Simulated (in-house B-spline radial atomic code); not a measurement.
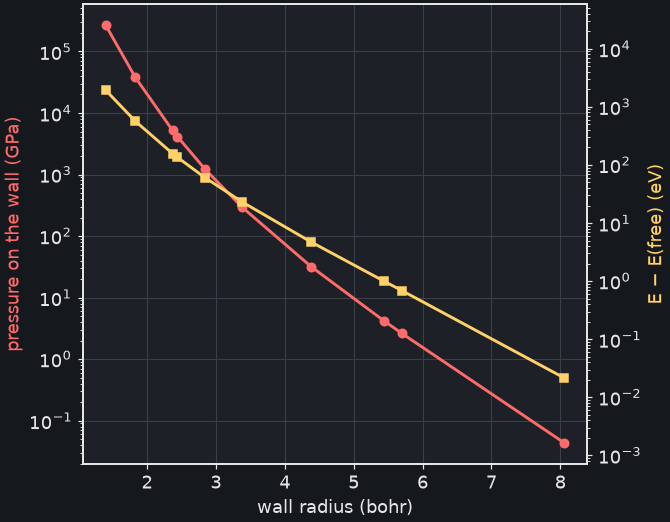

The rhenium ion Re⁺ in the configuration [Xe] 4f14 5d5 6s1 (high spin). It is put inside a hard spherical wall of varying radius. Theory: non-relativistic PBE0, spin-polarised, spherical fractional occupations, point nucleus, hard spherical wall, basis-set limit (computed with an in-house B-spline radial code). The plot shows the pressure on the wall (left axis) and the energy above the free species (right axis).

Read the pressure and the energy cost of confinement.

Answer. The pressure grows from 0.043 GPa at 8.06 bohr through 290 GPa at 3.38 bohr to 270000 GPa at 1.4 bohr, and the energy above the free species from 0.0215 eV through 23.1 eV to 1927 eV. The pressure is −dE/dV with V = 4πR³/3.

Cost: 11 timed runs behind this took 0.16 to 0.28 s of wall time each (median 0.2 s), on one thread (processor not recorded).
